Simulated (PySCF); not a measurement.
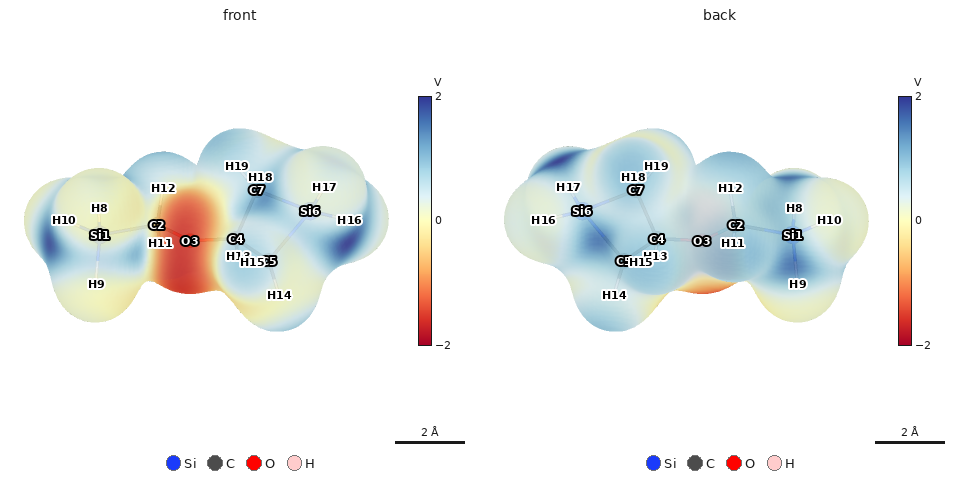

C₄H₁₂OSi₂ (SMILES [SiH3]COC1C[SiH2]C1). The molecular electrostatic potential painted on the density surface at 0.004 e/bohr³, seen from the front and from behind; red is negative and blue positive.

Geometry: GFN2-xTB.

All numbers below come from PBE0/pcSseg-1, SCF density, gas phase, non-relativistic in PySCF.

```yaml
atoms:
  - { symbol: Si, position_ang: [-3.2775, 0.0989, 0.3908] }
  - { symbol: C, position_ang: [-1.6575, 0.0811, -0.6052] }
  - { symbol: O, position_ang: [-0.6639, -0.2972, 0.3250] }
  - { symbol: C, position_ang: [0.6200, -0.4530, -0.2245] }
  - { symbol: C, position_ang: [1.6043, -0.9901, 0.8289] }
  - { symbol: Si, position_ang: [2.9185, 0.2842, 0.2911] }
  - { symbol: C, position_ang: [1.3424, 0.8601, -0.6169] }
  - { symbol: H, position_ang: [-3.1613, 1.0893, 1.4596] }
  - { symbol: H, position_ang: [-3.5014, -1.2345, 0.9449] }
  - { symbol: H, position_ang: [-4.3682, 0.4636, -0.5198] }
  - { symbol: H, position_ang: [-1.6868, -0.6370, -1.4383] }
  - { symbol: H, position_ang: [-1.4231, 1.0607, -1.0432] }
  - { symbol: H, position_ang: [0.5645, -1.1269, -1.0948] }
  - { symbol: H, position_ang: [1.8068, -2.0538, 0.7392] }
  - { symbol: H, position_ang: [1.1997, -0.8112, 1.8229] }
  - { symbol: H, position_ang: [3.9618, -0.2441, -0.5896] }
  - { symbol: H, position_ang: [3.4756, 1.1598, 1.3203] }
  - { symbol: H, position_ang: [1.3797, 1.0465, -1.6878] }
  - { symbol: H, position_ang: [0.8565, 1.7129, -0.1453] }
```

### Which sites attract a positive test charge, and which a negative one?

A positive charge is drawn to the negative regions and a negative charge to the positive ones. The most negative region (about −1.6 V) lies over O3, the most positive (about +1.8 V) over Si1 and Si6. O3 is a likely acceptor of a hydrogen bond.

### What dipole moment does the calculation give?

Its dipole moment is 1.23 D.

Run time: the PBE0/pcSseg-1 NMR shielding run behind this (19 atoms in its input) took 43 s of wall time on one thread of Arm Neoverse V1, with a peak memory of 0.85 GiB. The host was shared with other jobs.
